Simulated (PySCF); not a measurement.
**Frequency calculation, with input and output: CH₃NO**

System: CH₃NO (formaldoxime), SMILES C=NO.
Method: B3LYP/pcSseg-1 displacements along normal modes, gas phase (PySCF 2.14.0).

The input sets isotopic masses.

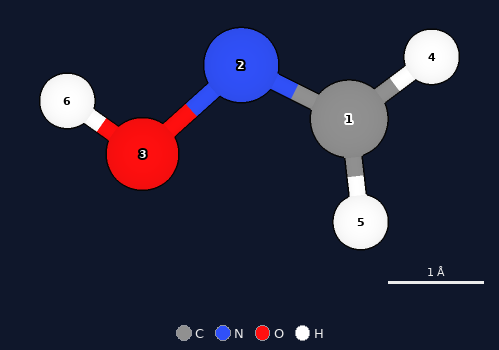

Fig. 1: The input geometry (ball-and-stick view, seen on its broad side; atoms are numbered from 1 in the order of the input). Bond lengths as drawn: C–H 1.09 Å, C–N 1.27 Å, H–O 0.97 Å and N–O 1.40 Å.

### Input file
```
{"job": {"xc": "B3LYP", "basis": "pcSseg-1", "grid": 2, "temperatures": [100, 700], "kind": "vib", "mass_numbers": [12, 15, 16, 1, 1, 1]}, "charge": 0, "multiplicity": 1}
C     -0.412956     1.327171    -2.831355
N     -0.219592     0.512635    -1.877902
O     -1.220727     0.614684    -0.904964
H      0.319070     1.316482    -3.634782
H     -1.264344     2.011993    -2.862627
H     -0.952800    -0.048216    -0.251581
```

The first line tells a small driver script what to run in PySCF; the rest is the geometry in Å.

Run on 1 CPU thread, shared host.

Launch command:
```bash
OMP_NUM_THREADS=1 python <driver script> task.json out
```

### The program's output
```
mode    cm-1    km/mol   phi_rrr   E(+)/cm-1  E(-)/cm-1
  1    435.64   138.53       2.2     113.95     113.43
  2    531.08     6.09      66.4      98.54      93.74
  3    796.44     6.52      -0.2     145.57     145.68
  4    913.05   125.79     360.8     178.05     152.13
  5    969.90    37.80       0.2     176.71     176.65
  6   1170.05    10.51     -48.8     209.24     212.80
  7   1343.35    83.79      72.3     245.40     240.11
  8   1438.50    16.48      78.8     262.00     256.30
  9   1687.54     3.98    -413.8     289.49     319.25
 10   3085.74     4.40    1529.9     614.04     504.15
 11   3215.71     2.44   -1237.6     538.33     627.17
 12   3770.44   114.28   -2603.4     593.89     780.48
```

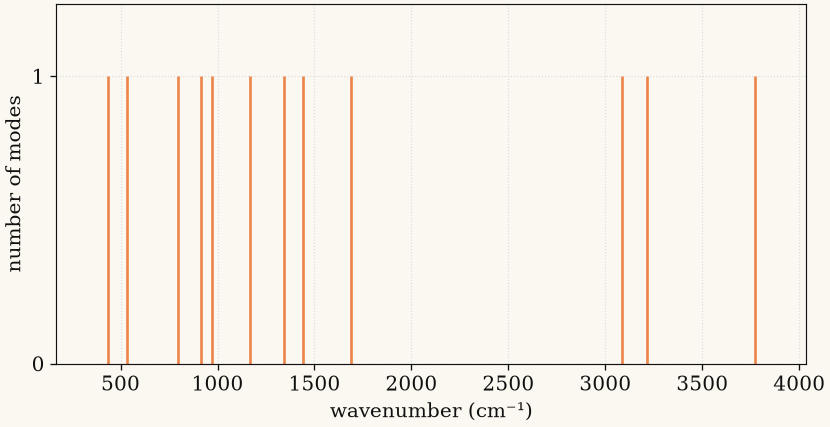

Fig. 2: Harmonic vibrational wavenumbers from the force constants; neighbouring modes closer than 15 cm⁻¹ are counted in one stick. 12 modes from 436 to 3770 cm⁻¹, none imaginary.

### Summary

- outcome: converged
- wavenumbers, lowest and highest: 436 and 3770 cm⁻¹
- wall time: 61 s
- peak memory: 0.37 GiB

Hardware: one thread of Intel Xeon at 2.6 GHz. The machine was shared with other jobs.
